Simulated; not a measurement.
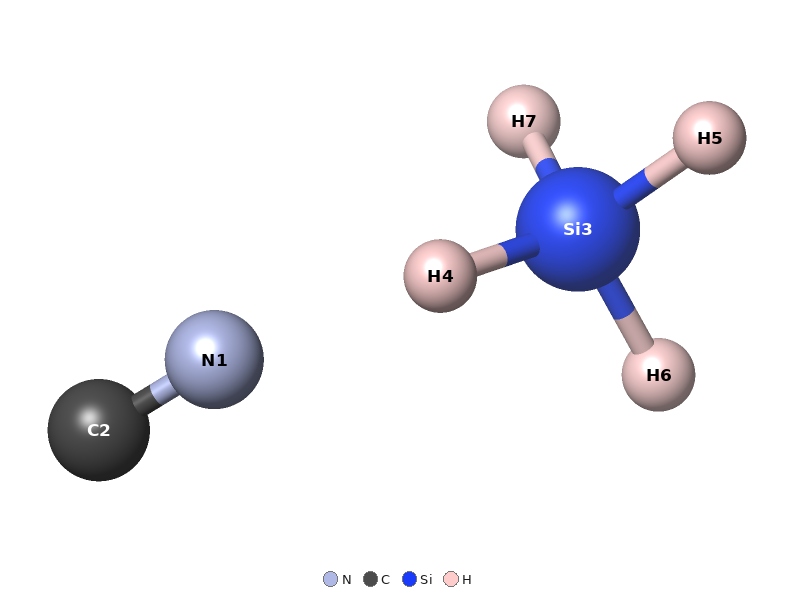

Numbered structure. The species has charge −1 and is a spin singlet. Computed geometry: PBE0-D4/def2-TZVPD optimisation. No frequency run is at hand to confirm it as a minimum.

Give the bond lengths.

```tsv
bond	length (Å)
N1–C2	1.170
Si3–H4	1.486
Si3–H5	1.495
Si3–H6	1.493
Si3–H7	1.493
```

The PBE0-D4/def2-TZVPD run behind this (7 atoms in its input) took 28 s of wall time on 2 threads of Arm Neoverse V1. The host was shared, so the time is rough. The program was a development build.
